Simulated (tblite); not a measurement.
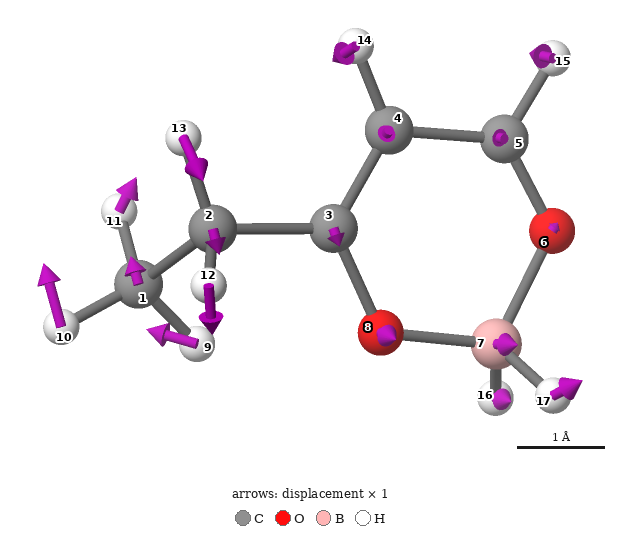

A relaxation of C$_{5}$H$_{9}$BO$_{2}$. The starting structure is drawn; purple arrows show the displacements, at their true length. The two geometries are superimposed by the best rigid fit.

The picture is a ball-and-stick view, seen at a tilt.

Level of theory: GFN2-xTB geometry optimisation, gas phase in tblite. 

Question: Describe the change and its energy.

Answer: The atom that moves furthest after the best rigid fit is H10 (0.77 Å). Largest moves by element: H 0.77 Å, B 0.35 Å, C 0.34 Å, O 0.34 Å. Among the contacts that change: C3–O8 1.367 → 1.263 Å, C3–C4 1.319 → 1.402 Å, B7–O8 1.468 → 1.543 Å, C4–C5 1.450 → 1.384 Å. Among the angles between lasting bonds that change: C2–C1–H11 104.3° → 110.7°, H16–B7–H17 109.6° → 115.8°, H10–C1–H11 113.9° → 108.6°. Among other motions, torsion angles change about C2–C3 by about 40°, C1–C2 by about 25°. After 125 geometry steps the energy has fallen by 0.797 eV.

Cost: the GFN2-xTB geometry optimisation behind this (17 atoms in its input) needed 0.56 s on one thread of Arm Neoverse V2, with a peak memory of 0.18 GiB. The host was shared with other jobs, which can slow a run.
